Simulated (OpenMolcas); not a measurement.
# quartet PH2, step by step

We compute a single-point energy (UHF/pcseg-0), then a single-point energy (CASSCF(3,3)/pcseg-0), then the energy (CASPT2(3,3)/pcseg-0), then the energy (SC-NEVPT2(3,3)/pcseg-0), then the energy (MRCI(3,3)/pcseg-0) of quartet PH2. 

Program for the calculation: OpenMolcas 26.06.

### Step 1. The structure to begin with

PH2 has 3 atoms, charge 0, and is taken as a quartet. SMILES of the parent species: `[PH2]`. The coordinates come from a PBE0-D4/def2-TZVP relaxation. That shape belongs to the parent species and isn't relaxed for this state.

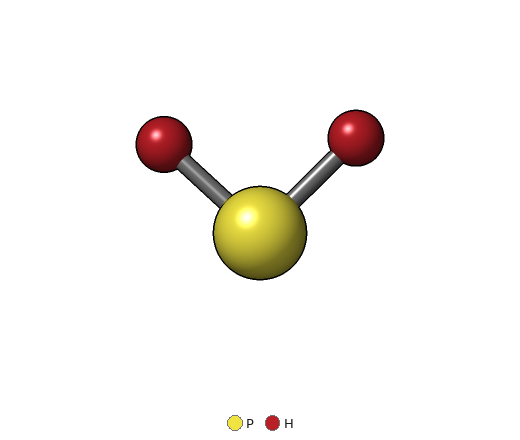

Viewed from a chosen angle; phosphorus yellow, hydrogen red.

### Step 2. A single-point energy at UHF/pcseg-0 (run 1)

Input file step1.inp:

```
>>> EXPORT MOLCAS_PRINT=2

&GATEWAY
  BasLib
  $CurrDir
  Coord
  3
  angstrom
  P        0.525730      -0.309370       0.258210
  H        0.114640       1.051490       0.176750
  H       -0.640370      -0.742120      -0.434970
  Basis
  pcseg-0
  Group
  NoSym

&SEWARD

&SCF
  UHF
  Spin
  4
  Scramble
  0.25
  PrOrbitals
  1 1
```

The basis set pcseg-0 is read from a file made from the Basis Set Exchange's data (not shown).

On the command line:

```bash
$ export MOLCAS_MEM=1860
$ pymolcas step1.inp > step1.log
```

The log of the run:

```text
--- Start Module: gateway ---
[...]
--- Stop Module: gateway /rc=_RC_ALL_IS_WELL_ ---
--- Start Module: seward ---
[...]
      Basis functions           17
--- Stop Module: seward /rc=_RC_ALL_IS_WELL_ ---
--- Start Module: scf ---
[...]
       Convergence after  23 Iterations
[...]
::    Total SCF energy                               -341.1737788065
[...]
      Total spin, S                                     1.5005592036
[...]
      Total electronic charge=   17.000000
      Total            charge=   -0.000000
[...]
      Dipole Moment (debye):
      Origin of the operator (angstrom)=    0.4775   -0.2810    0.2345
                   X=  1.2428E+00               Y= -7.3035E-01               Z=  6.1053E-01           Total=  1.5655E+00
      Quadrupole Moment (debye*angstrom):
[...]
--- Stop Module: scf /rc=_RC_ALL_IS_WELL_ ---
[...]
```

Wall time 1.2 s (1 thread of Intel Xeon 6975P-C (Granite Rapids), shared host); peak memory 0.37 GiB.

### Step 3. A single-point energy at CASSCF(3,3)/pcseg-0 (run 2)

Input file step2.inp:

```
* H2P CASSCF

&gateway
  baslib
  $CurrDir
  coord
  3
  angstrom
  P        0.525730      -0.309370       0.258210
  H        0.114640       1.051490       0.176750
  H       -0.640370      -0.742120      -0.434970
  basis
  pcseg-0
  group
  NoSym

&seward

&rasscf
  fileorb
  $CurrDir/step1.UnaOrb
  spin
  4
  nactel
  3 0 0
  inactive
  7
  ras2
  3
  orblisting
  Nothing
```

The basis set pcseg-0 is read from a file made from the Basis Set Exchange's data (not shown).

On the command line:

```bash
$ export MOLCAS_MEM=1860
$ pymolcas step2.inp > step2.log
```

The log of the run:

```text
--- Start Module: gateway ---
[...]
--- Stop Module: gateway /rc=_RC_ALL_IS_WELL_ ---
--- Start Module: seward ---
[...]
      Basis functions           17
--- Stop Module: seward /rc=_RC_ALL_IS_WELL_ ---
--- Start Module: rasscf ---
[...]
      Number of active orbitals                  3
[...]
      Spin quantum number                      1.5
[...]
      Active orbitals                            3
[...]
      Number of CSFs                             1
[...]
      Number of root(s) required                 1
[...]
      Convergence after  7 iterations
[...]
      printout of CI-coefficients larger than  0.05 for root  1
      energy=    -341.172823
      conf/sym  111     Coeff  Weight
             1  uuu   1.00000 1.00000
      Natural orbitals and occupation numbers for root  1
      sym 1:   1.000000   1.000000   1.000000
      ************************************************************************************************************************
      *                                                    Final results                                                     *
[...]
::    RASSCF root number  1 Total energy:   -341.17282260
[...]
      Total electronic charge=   17.000000
      Total            charge=   -0.000000
[...]
      Dipole Moment (debye):
      Origin of the operator (angstrom)=    0.4775   -0.2810    0.2345
                   X=  1.2506E+00               Y= -7.3911E-01               Z=  6.1389E-01           Total=  1.5771E+00
      Quadrupole Moment (debye*angstrom):
[...]
--- Stop Module: rasscf /rc=_RC_ALL_IS_WELL_ ---
[...]
```

Wall time 1.1 s (1 thread of Intel Xeon 6975P-C (Granite Rapids), shared host); peak memory 0.37 GiB.

### Step 4. The energy at CASPT2(3,3)/pcseg-0 (run 3)

Input file step3.input:

```
&GATEWAY
 BasLib = $CurrDir
 Coord
 3
 angstrom
 P        0.525730      -0.309370       0.258210
 H        0.114640       1.051490       0.176750
 H       -0.640370      -0.742120      -0.434970
 Basis = pcseg-0
 Group = NoSym

&SEWARD

&RASSCF
 FileOrb = $CurrDir/step2.RasOrb
 Spin = 4
 Nactel = 3 0 0
 Inactive = 7
 Ras2 = 3
 OrbListing = Nothing

&CASPT2
 Imaginary = 0.1
 Frozen = 5
```

The basis set pcseg-0 is read from a file made from the Basis Set Exchange's data (not shown).

On the command line:

```bash
$ export MOLCAS_MEM=1860
$ pymolcas step3.input > step3.log
```

The log of the run:

```text
--- Start Module: gateway ---
[...]
--- Stop Module: gateway /rc=_RC_ALL_IS_WELL_ ---
[...]
      Basis functions           17
[...]
--- Start Module: rasscf ---
[...]
      Number of active orbitals                  3
[...]
      Spin quantum number                      1.5
[...]
      Active orbitals                            3
[...]
      Number of CSFs                             1
[...]
      Number of root(s) required                 1
[...]
      Convergence after  4 iterations
[...]
      printout of CI-coefficients larger than  0.05 for root  1
      energy=    -341.172823
      conf/sym  111     Coeff  Weight
             1  uuu   1.00000 1.00000
      Natural orbitals and occupation numbers for root  1
      sym 1:   1.000000   1.000000   1.000000
      ************************************************************************************************************************
      *                                                    Final results                                                     *
[...]
::    RASSCF root number  1 Total energy:   -341.17282260
[...]
      Total electronic charge=   17.000000
      Total            charge=   -0.000000
[...]
      Dipole Moment (debye):
      Origin of the operator (angstrom)=    0.4775   -0.2810    0.2345
                   X=  1.2507E+00               Y= -7.3898E-01               Z=  6.1394E-01           Total=  1.5771E+00
      Quadrupole Moment (debye*angstrom):
[...]
--- Stop Module: rasscf /rc=_RC_ALL_IS_WELL_ ---
--- Start Module: caspt2 ---
[...]
 ###    WARNING: User changed nr of frozen orbitals.                         ###
 ###############################################################################
[...]
      E2 (Variational):          -0.0402988531
      Total energy:            -341.2131214562
[...]
      Reference weight:           0.98054
[...]
::    CASPT2 Root  1     Total energy:   -341.21312146
[...]
--- Stop Module: caspt2 /rc=_RC_ALL_IS_WELL_ ---
[...]
```

Wall time 1.1 s (1 thread of Intel Xeon 6975P-C (Granite Rapids), shared host); peak memory 0.37 GiB.

### Step 5. A single-point energy at SC-NEVPT2(3,3)/pcseg-0 (run 4)

Input file step4.input:

```
&GATEWAY
BasLib=$CurrDir
Coord
3
angstrom
P        0.525730      -0.309370       0.258210
H        0.114640       1.051490       0.176750
H       -0.640370      -0.742120      -0.434970
Basis=pcseg-0
Group=NoSym
&SEWARD
&RASSCF
FileOrb=$CurrDir/step2.RasOrb
Spin=4
Nactel=3 0 0
Inactive=7
Ras2=3
OrbListing=Nothing
&CASPT2
SC-NEVPT2
Frozen=5
```

The basis set pcseg-0 is read from a file made from the Basis Set Exchange's data (not shown).

On the command line:

```bash
$ export MOLCAS_MEM=1860
$ pymolcas step4.input > step4.log
```

The log of the run:

```text
--- Start Module: gateway ---

                                              &GATEWAY

                       available to each process: 1.9 GB of memory, 1 thread

 Basis Set     1 Label: P.PCSEG-0
 Basis set is read from library:.
 basistype.tbl is not found

 Basis Set     2 Label: H.PCSEG-0
 Basis set is read from library:.
 basistype.tbl is not found

++    Symmetry information:
      ---------------------

                    Character Table for C1

                             E
                    a        1  x, y, xy, Rz, z, xz, Ry, yz, Rx, I
--

++    Basis set information:
      ----------------------

      Basis set label: P.PCSEG-0.........

[... 177 lines left out ...]
                                         RASSCF iterations: Energy and convergence statistics
[... 19 lines left out ...]
      printout of CI-coefficients larger than  0.05 for root  1
[... 4 lines left out ...]
      Natural orbitals and occupation numbers for root  1
[... 10 lines left out ...]
      RASSCF energy for state  1                   -341.17282260
[... 13 lines left out ...]
      Von Neumann Entropy (Root   1) =  1.50000
[... 57 lines left out ...]
      Spin density orbitals for root   1 are written to the SPDORB.1 file
[... 74 lines left out ...]
 Compute H0 matrices for state    1
[... 4 lines left out ...]
********************************************************************************
  NEVPT2 EQUATION SOLUTION
--------------------------------------------------------------------------------
 ###############################################################################
 ###    Location: AixRd                                                      ###
 ###    File: LUCIEX                                                         ###
 ###    Premature abort while reading buffer from disk                       ###
 ###    End of file reached                                                  ###
 ###############################################################################

--- Stop Module: caspt2 /rc=-6 ---

.########################.
.# Non-zero return code #.
.########################.

    Timing: Wall=0.96 User=0.68 System=0.27
```

It took 1.1 s on 1 thread of Intel Xeon 6975P-C (Granite Rapids), shared host; peak memory 0.37 GiB.

The job broke off with an error.

### Step 6. A single-point energy at MRCI(3,3)/pcseg-0 (run 5)

Input file step5.input:

```
&GATEWAY
BasLib = $CurrDir
Coord
3
angstrom
P        0.525730      -0.309370       0.258210
H        0.114640       1.051490       0.176750
H       -0.640370      -0.742120      -0.434970
Basis = pcseg-0
Group = NoSym
&SEWARD
&RASSCF
FileOrb = $CurrDir/step2.RasOrb
Spin = 4
Nactel = 3 0 0
Inactive = 7
Ras2 = 3
OrbListing = Nothing
&MOTRA
LumOrb
Frozen = 5
&GUGA
Electrons = 7
Spin = 4
Inactive = 2
Active = 3
CIAll = 1
&MRCI
SDCI
```

The basis set pcseg-0 is read from a file made from the Basis Set Exchange's data (not shown).

On the command line:

```bash
$ export MOLCAS_MEM=1860
$ pymolcas step5.input > step5.log
```

The log of the run:

```text
--- Start Module: gateway ---
[...]
--- Stop Module: gateway /rc=_RC_ALL_IS_WELL_ ---
[...]
      Basis functions           17
[...]
      Number of active orbitals                  3
[...]
      Spin quantum number                      1.5
[...]
      Active orbitals                            3
[...]
      Number of CSFs                             1
[...]
      Number of root(s) required                 1
[...]
      Convergence after  4 iterations
[...]
      printout of CI-coefficients larger than  0.05 for root  1
      energy=    -341.172823
      conf/sym  111     Coeff  Weight
             1  uuu   1.00000 1.00000
      Natural orbitals and occupation numbers for root  1
      sym 1:   1.000000   1.000000   1.000000
      ************************************************************************************************************************
      *                                                    Final results                                                     *
[...]
::    RASSCF root number  1 Total energy:   -341.17282260
[...]
      Dipole Moment (debye):
      Origin of the operator (angstrom)=    0.4775   -0.2810    0.2345
                   X=  1.2507E+00               Y= -7.3898E-01               Z=  6.1394E-01           Total=  1.5771E+00
      Quadrupole Moment (debye*angstrom):
[...]
      *** WARNING: Default frozen orbitals is overwritten by user input.
      *** Default values:   5
[...]
--- Start Module: guga ---
[...]
--- Stop Module: guga /rc=_RC_ALL_IS_WELL_ ---
--- Start Module: mrci ---
[...]
       (But an ACPF correction will be computed)
       USE THE DEFAULT ACPF G-VALUE GFAC=  0.28571428571428570
[...]
                      CI ENERGY:  -341.22943698
[...]
                ACPF CORRECTION:    -0.00247042
[...]
      Total electronic charge=   17.000000
      Total            charge=   -0.000000
[...]
     ACPF CORRECTION:     -0.00247042
[...]
  CI State   1     Total energy:   -341.22943698     QDav:     -0.00352002     QACPF:     -0.00247042
[...]
--- Stop Module: mrci /rc=_RC_ALL_IS_WELL_ ---
[...]
```

Wall time 1.1 s (1 thread of Intel Xeon 6975P-C (Granite Rapids), shared host); peak memory 0.37 GiB.

### Step 7. What came out

| quantity | value |
| --- | --- |
| run 1, UHF/pcseg-0: total energy | -341.17378 Eh |
| run 1, UHF/pcseg-0: dipole moment | 1.57 D |
| run 1, UHF/pcseg-0: HOMO energy (highest over α and β) | -3.86 eV |
| run 1, UHF/pcseg-0: LUMO energy (lowest over α and β) | -1.17 eV |
| run 1, UHF/pcseg-0: ⟨S²⟩ | 3.752 |
| run 2, CASSCF(3,3)/pcseg-0: total energy | -341.17282 Eh |
| run 2, CASSCF(3,3)/pcseg-0: dipole moment (CASSCF density) | 1.58 D |
| run 3, CASPT2(3,3)/pcseg-0: total energy | -341.21312 Eh |
| run 3, CASPT2(3,3)/pcseg-0: dipole moment (CASSCF density) | 1.58 D |
| run 5, MRCI(3,3)/pcseg-0: total energy | -341.22944 Eh |
| run 5, MRCI(3,3)/pcseg-0: dipole moment (CASSCF density) | 1.58 D |
| run 4, SC-NEVPT2(3,3)/pcseg-0 | no result (crashed) |

In words: Mulliken charges (run 1, UHF/pcseg-0) run from -0.09 on H3 to +0.17 on P1; they depend strongly on the basis. Mulliken charges (run 3, CASPT2(3,3)/pcseg-0) of the CASSCF density run from -0.09 on H2 to +0.18 on P1; they depend strongly on the basis. Mulliken charges (run 5, MRCI(3,3)/pcseg-0) of the CASSCF density run from -0.09 on H2 to +0.18 on P1; they depend strongly on the basis. 1 of the 5 runs did not end normally.
